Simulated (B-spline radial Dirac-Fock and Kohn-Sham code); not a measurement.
Curium in charge state +1 (Cm⁺), configuration [Rn] 5f7 7s2. Level of theory: independent-particle Coulomb rates on relativistic LDA orbitals, configuration-average energies from Dirac–Fock; calculated with a B-spline radial atomic code. Widths ruled by Coster–Kronig decay come out up to twice the measured ones in this model.

A figure with this caption is to be made: «Auger and Coster–Kronig groups that fill an N5 (4d5/2) hole, as sticks. Kinetic energies count from the vacuum level; very weak lines are left out.» What will it show?

The strongest group is N5-N7O5 at 240.7 eV (22 % of the non-radiative width), followed by N5-N7O2 at 40.51 eV (14 %), N5-N7O3 at 115.1 eV (13 %), N5-N7O4 at 229.1 eV (13 %). The lines shown span 26.80 eV to 719.8 eV.

Here it is:

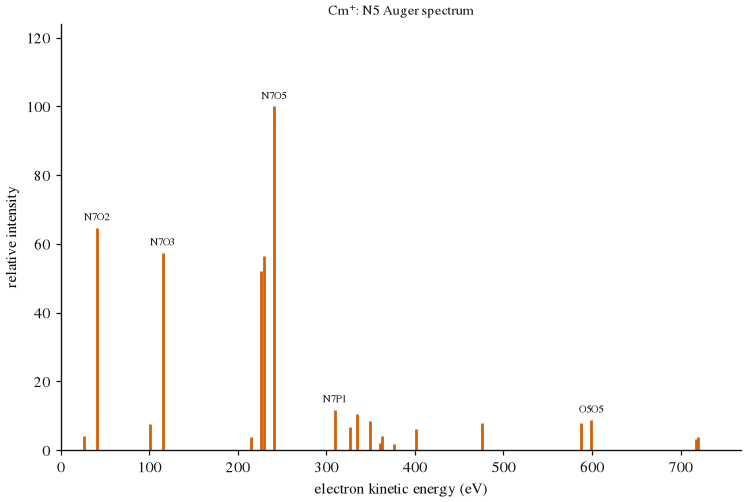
